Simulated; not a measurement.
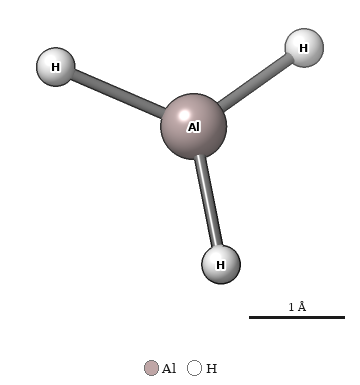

The structure as given in the input (ball-and-stick view, seen at an oblique angle). Sticks mark near contacts. Bond lengths as drawn: Al–H 1.59 Å.

## AlH3: geometry relaxation

- system: AlH3, SMILES [AlH3]
- method: r2SCAN/def2-SVP, RKS

The geometry comes from this level: PBE0-D4/def2-TZVP.

## Input
```yaml
crystal:
  periodic: [false, false, false]
  atoms:
    - {symbol: Al, position_ang: [0.013700, -0.014800, -0.005100]}
    - {symbol: H, position_ang: [0.633200, 0.670900, 1.283600]}
    - {symbol: H, position_ang: [-1.340800, -0.832000, 0.105100]}
    - {symbol: H, position_ang: [0.749400, 0.115700, -1.403900]}
basis:
  gaussian:
    orbitals: def2-SVP
magnetization:
  spin_polarized: false
hamiltonian:
  xc: {name: r2SCAN}
relax: {}
```

Machine: 1 thread of Arm Neoverse V1, 24 GiB of memory available, shared host.

Command:
```bash
dft run input.yaml --threads 1 --pin off --max-ram 3480MiB --events-out events.jsonl --progress --plain --runs-dir runs
```

## The program's output
```
The last accepted step is kept in runs//last_step.txt (removed where the run ends without a failure and the disk answers)
Functional definition: r2SCAN
  name "r2SCAN"
  parameter k0 = 0.174
  parameter k1 = 0.065
  parameter a1 = 4.9479
  exchange = r2scan_x(k0 = k0, k1 = k1, a1 = a1)
  correlation = r2scan_c
367 factors; their error is unknown
mean field evaluation 1: about -6641.2607 eV, gradient 1.1e1 eV
mean field evaluation 2: about -6641.7409 eV, gradient 4.1e0 eV
mean field evaluation 4: about -6641.8122 eV, gradient 9.5e-3 eV
mean field evaluation 8: about -6641.7952 eV, gradient 2.3e-4 eV
mean field -6641.79519600 eV, -244.0814714827 hartree, gradient 1.8e-5 eV, S^2 0.000000; 0 other end points of the search recorded, 0 dependent functions left out
the calculation of the forces begins
reference -6641.79520605 eV, -244.0814718520 hartree; 8, 8 occupied and 25, 25 virtual orbitals, 367 factors
relax step   1: F+E_penalty+E_count = -6641.79519600 eV  Δ(F+E_penalty+E_count) = +0.000e0 eV  max|allowed force component| = 4.038e-2 eV/Å  Δτ_max = 0.0000 Å  (19 SCF iters, accepted)
these checks for a lower state are left out or cut short: starts, cluster_reference, orbital_swaps, neighbouring_geometries, increment
367 factors; their error is unknown
mean field -6641.79542381 eV, -244.0814798544 hartree, gradient 6.3e-5 eV, S^2 0.000000; 0 other end points of the search recorded, 0 dependent functions left out
the calculation of the forces begins
reference -6641.79543386 eV, -244.0814802237 hartree; 8, 8 occupied and 25, 25 virtual orbitals, 367 factors
relax step   2: F+E_penalty+E_count = -6641.79542381 eV  Δ(F+E_penalty+E_count) = -2.278e-4 eV  max|allowed force component| = 4.923e-3 eV/Å  Δτ_max = 0.0029 Å  (14 SCF iters, accepted)
367 factors; their error is unknown
mean field evaluation 16: about -6641.8124 eV, gradient 3.9e-2 eV
mean field -6641.79542381 eV, -244.0814798544 hartree, gradient 6.3e-5 eV, S^2 0.000000; 1 other end points of the search recorded, 0 dependent functions left out
the calculation of the forces begins
reference -6641.79543386 eV, -244.0814802237 hartree; 8, 8 occupied and 25, 25 virtual orbitals, 367 factors
Total energy: -6641.79543386 eV, -244.0814802237 hartree
Atom 0 at     0.013971    -0.015206    -0.005034 Å, force    -0.000510     0.001097    -0.000355 eV/Å
Atom 1 at     0.634246     0.672292     1.285933 Å, force     0.002491     0.002172     0.004806 eV/Å
Atom 2 at    -1.343391    -0.833370     0.105291 Å, force    -0.004815    -0.003383     0.000472 eV/Å
Atom 3 at     0.750674     0.116084    -1.406491 Å, force     0.002833     0.000114    -0.004923 eV/Å
Dipole moment:     0.000131    -0.000212     0.000058 e Å
```

## Trajectory as extended XYZ (Å, eV, eV/Å), 2 frames, from step=1 to step=2
```
4
Properties=species:S:1:pos:R:3:forces:R:3 step=1 energy=-6641.79520
Al    0.0137   -0.0148   -0.0051    0.0018  -0.0014  -0.0005
H     0.6332    0.6709    1.2836    0.0177   0.0206   0.0376
H    -1.3408   -0.8320    0.1051   -0.0404  -0.0236   0.0032
H     0.7494    0.1157   -1.4039    0.0208   0.0043  -0.0404
4
Properties=species:S:1:pos:R:3:forces:R:3 step=2 energy=-6641.79542
Al    0.0140   -0.0152   -0.0050   -0.0005   0.0011  -0.0004
H     0.6342    0.6723    1.2859    0.0025   0.0022   0.0048
H    -1.3434   -0.8334    0.1053   -0.0048  -0.0034   0.0005
H     0.7507    0.1161   -1.4065    0.0028   0.0001  -0.0049
```

## Summary

- outcome: converged
- total energy: −244.081480 hartree
- basis functions: 33
- largest force: 0.006 eV/Å
- SCF solution under orbital rotations: stable
- dipole moment: 0.00 D
- wall time: 2.6 s
- peak memory: 0.09 GiB
